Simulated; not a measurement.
# Frequency calculation of CBr4

System: CBr4 (carbon tetrabromide).
Method: HF/3-21G, RHF.

The geometry was optimised with HF/3-21G. Figures and captions count atoms from 1; the log counts them from 0 in places.

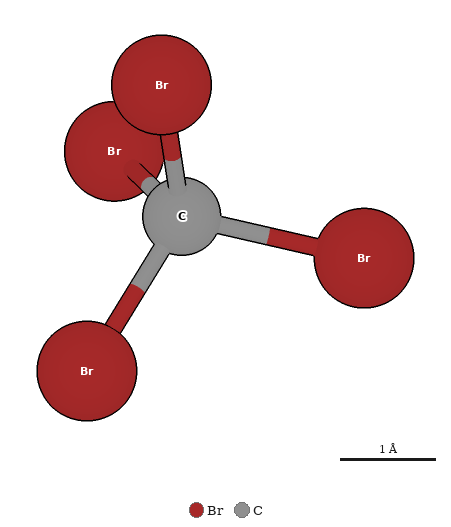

The input geometry (ball-and-stick view, seen at a tilt). Bond lengths as drawn: Br–C 1.98 Å.

## Results in brief

| quantity | value |
| --- | --- |
| outcome | converged |
| total energy | −10277.821974 hartree |
| basis functions | 101 |
| largest force | 0.001 eV/Å |
| zero-point energy | 0.007703 hartree |
| dipole moment | 0.00 D |
| wavenumbers, lowest and highest | 134 and 753 cm⁻¹ |
| hardware | 1 thread of Intel Xeon @ 2.50GHz (Skylake/Cascade Lake), 12 GiB of memory available, shared host |
| wall time | 3.6 min |
| peak memory | 0.31 GiB |

## Input
```yaml
crystal:
  periodic: [false, false, false]
  atoms:
    - {symbol: Br, position_ang: [0.154021, -0.897007, 1.758706]}
    - {symbol: C, position_ang: [-0.000008, 0.000093, 0.000032]}
    - {symbol: Br, position_ang: [-1.345822, 1.448356, 0.113220]}
    - {symbol: Br, position_ang: [-0.562520, -1.318338, -1.366239]}
    - {symbol: Br, position_ang: [1.754329, 0.766897, -0.505719]}
basis:
  gaussian:
    orbitals: 3-21G.json
hamiltonian:
  xc: hf
phonons:
  temperatures:
    t_min: 298.15
    t_max: 298.15
    t_step: 1
```

Command:
```bash
dft run in.yaml --threads 1 --pin off --max-ram 3480MiB --events-out events.jsonl --progress --plain --runs-dir runs
```

## Output
```
Functional definition: HF
  name "HF"
  exchange = exact_x
  correlation = 0
1021 factors; integrals over basis functions are off by at most 1.1e-4 eV
mean field evaluation 1: about -279668.1299 eV, gradient 3.8e1 eV
mean field evaluation 2: about -279668.3581 eV, gradient 3.8e1 eV
mean field evaluation 4: about -279673.7340 eV, gradient 3.7e0 eV
mean field evaluation 8: about -279673.7834 eV, gradient 1.1e-1 eV
mean field -279673.78350663 eV, -10277.8219741696 hartree, gradient 1.0e-5 eV, S^2 0.000000; 0 other end points of the search recorded, 0 dependent functions left out
the calculation of the forces begins
reference -279673.78350663 eV, -10277.8219741696 hartree; 73, 73 occupied and 28, 28 virtual orbitals, 1021 factors
these checks for a lower state are left out or cut short: stability, starts, cluster_reference, orbital_swaps, neighbouring_geometries, increment
1021 factors; integrals over basis functions are off by at most 1.1e-4 eV
mean field evaluation 16: about -279673.7835 eV, gradient 2.4e-3 eV
mean field -279673.78349681 eV, -10277.8219738086 hartree, gradient 2.4e-6 eV, S^2 0.000000; 0 other end points of the search recorded, 0 dependent functions left out
[... from here on the field's lines of each further geometry are left out, up to the last ...]
the calculation of the forces begins
reference -279673.78349517 eV, -10277.8219737485 hartree; 73, 73 occupied and 28, 28 virtual orbitals, 1021 factors
these checks for a lower state are left out or cut short: stability, starts, cluster_reference, orbital_swaps, neighbouring_geometries, increment
1021 factors; integrals over basis functions are off by at most 1.1e-4 eV
mean field -279673.78349330 eV, -10277.8219736796 hartree, gradient 2.4e-6 eV, S^2 0.000000; 0 other end points of the search recorded, 0 dependent functions left out
the calculation of the forces begins
reference -279673.78349330 eV, -10277.8219736796 hartree; 73, 73 occupied and 28, 28 virtual orbitals, 1021 factors
Total energy: -279673.78350663 eV, -10277.8219741696 hartree
Atom 0 at     0.154021    -0.897007     1.758706 Å, force    -0.000107     0.000645     0.000511 eV/Å
Atom 1 at    -0.000008     0.000093     0.000032 Å, force     0.000133    -0.000737    -0.000243 eV/Å
Atom 2 at    -1.345822     1.448356     0.113220 Å, force     0.001049    -0.000214     0.000229 eV/Å
Atom 3 at    -0.562520    -1.318338    -1.366239 Å, force    -0.000518    -0.000410    -0.000872 eV/Å
Atom 4 at     1.754329     0.766897    -0.505719 Å, force    -0.000556     0.000716     0.000375 eV/Å
Dipole moment:    -0.000005     0.000035     0.000012 e Å
Vibrations: 133.54 133.54 194.79 194.79 194.80 269.54 753.43 753.43 753.44 cm⁻¹, zero-point energy 0.209614 eV
```

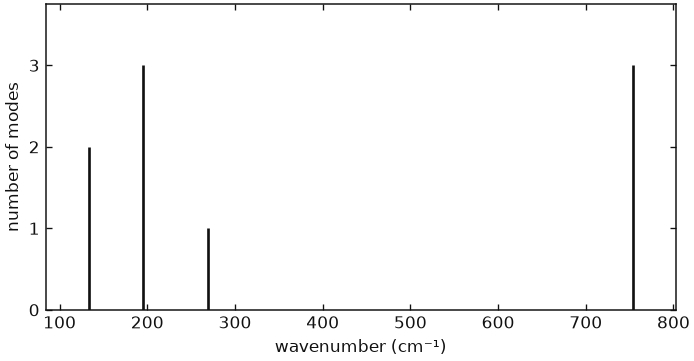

Harmonic vibrational wavenumbers from the force constants; neighbouring modes closer than 3 cm⁻¹ are counted in one stick. 9 modes from 134 to 753 cm⁻¹, none imaginary.

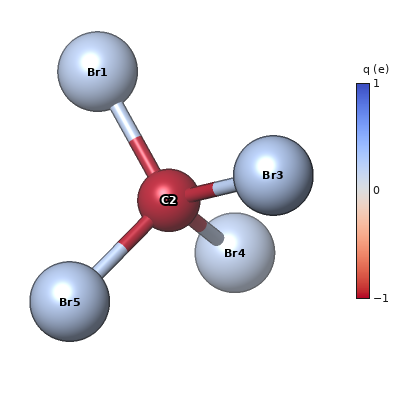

Mulliken charges, as the colour of each atom (ball-and-stick view, seen at a tilt; atoms are numbered from 1 in the order of the input). By element: Br +0.24 and C −0.97 e.
